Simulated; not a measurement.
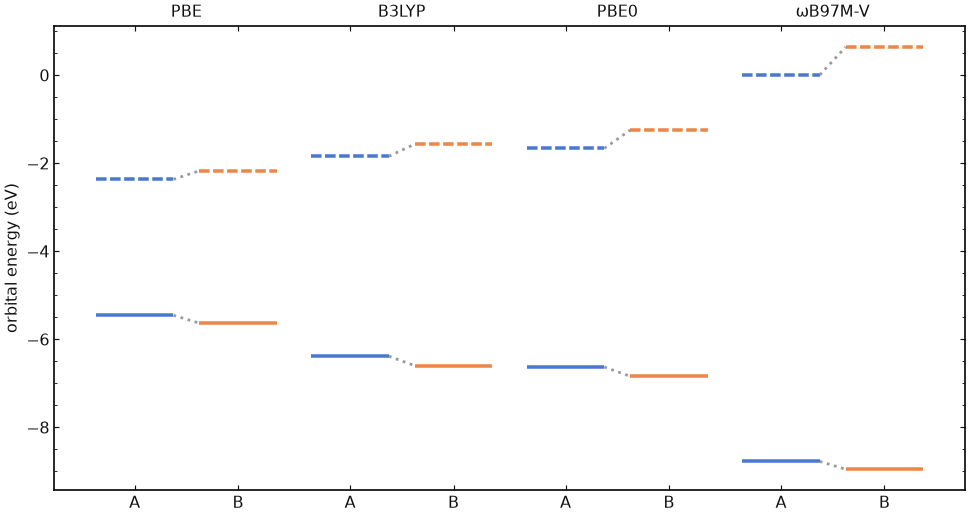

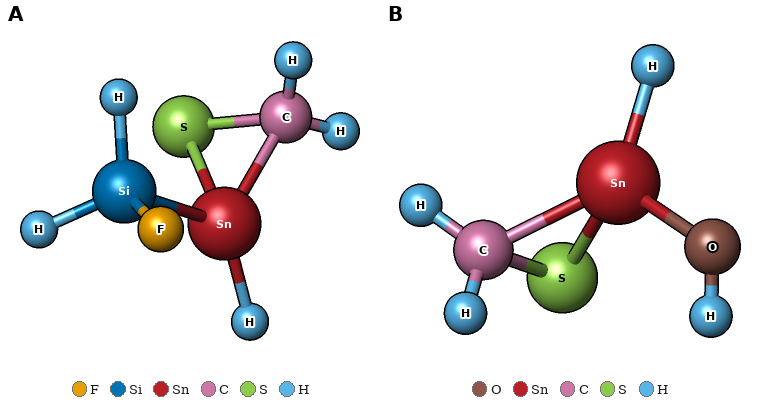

One change: A, CH₅FSSiSn (SMILES F[SiH2][Sn@@H]1[CH2][S]1), becomes B, CH₄OSSn (SMILES [OH][Sn@@H]1[CH2][S]1). SiH₂F (bound through Si) on Sn is replaced by OH. HOMO (solid) and LUMO (dashed) computed in def2-TZVPP at PBE0-D4/def2-TZVP geometries, both minima by their frequencies, gas phase. Empty levels above zero depend strongly on the basis.

What does the change do to HOMO and LUMO?

Answer. PBE: the HOMO falls by 0.18 eV, the LUMO rises by 0.19 eV, and the separation goes from 3.09 to 3.46 eV. B3LYP: the HOMO falls by 0.21 eV, the LUMO rises by 0.28 eV, and the separation goes from 4.54 to 5.04 eV. PBE0: the HOMO falls by 0.21 eV, the LUMO rises by 0.42 eV, and the separation goes from 4.96 to 5.59 eV. ωB97M-V: the HOMO falls by 0.18 eV, the LUMO rises by 0.63 eV, and the separation goes from 8.78 to 9.59 eV.

Do the functionals agree on the effect?

Answer. They agree on the direction for both levels; the HOMO shift lies between −0.21 and −0.18 eV and the LUMO shift between 0.19 and 0.63 eV, while the separations themselves differ by up to 6.1 eV between functionals.

Note: core potentials past krypton; spin-orbit coupling is left out, and with Sn it can shift these values; one conformer of each flexible molecule.
